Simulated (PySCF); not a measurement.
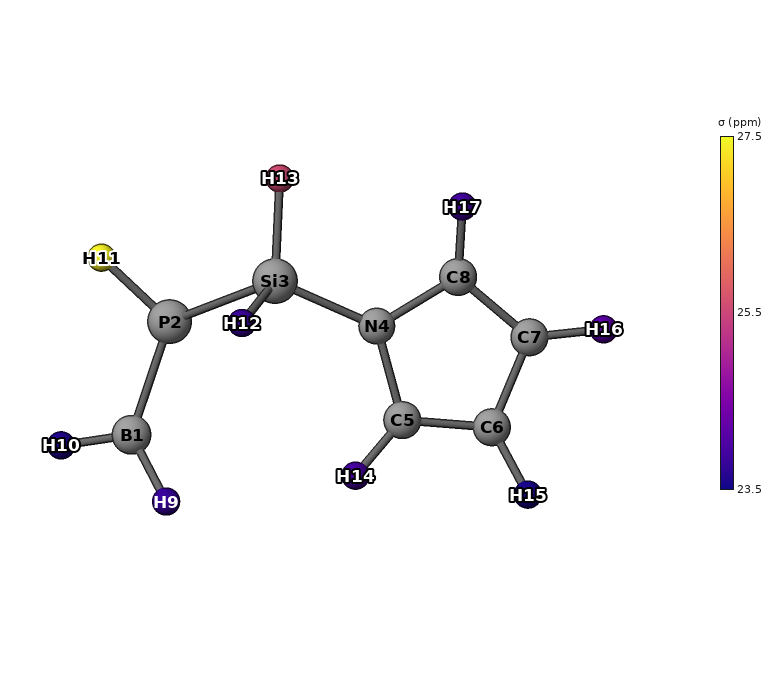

Atoms are coloured by their isotropic NMR shieldings (H only, the others grey). Geometry: a frame of a GFN2-xTB molecular-dynamics simulation, not a minimum. Properties computed with GIAO PBE0/pcSseg-1 NMR shielding, non-relativistic, gas phase (PySCF 2.14.0).

List the isotropic NMR shieldings of the H atoms.

| atom | σ (ppm) |
| --- | --- |
| H9 | 23.83 |
| H10 | 23.63 |
| H11 | 27.40 |
| H12 | 23.84 |
| H13 | 25.57 |
| H14 | 23.96 |
| H15 | 23.56 |
| H16 | 24.15 |
| H17 | 23.93 |

Cost: the PBE0/pcSseg-1 NMR shielding run behind this (17 atoms in its input) took 87 s of wall time on one thread (processor not recorded).
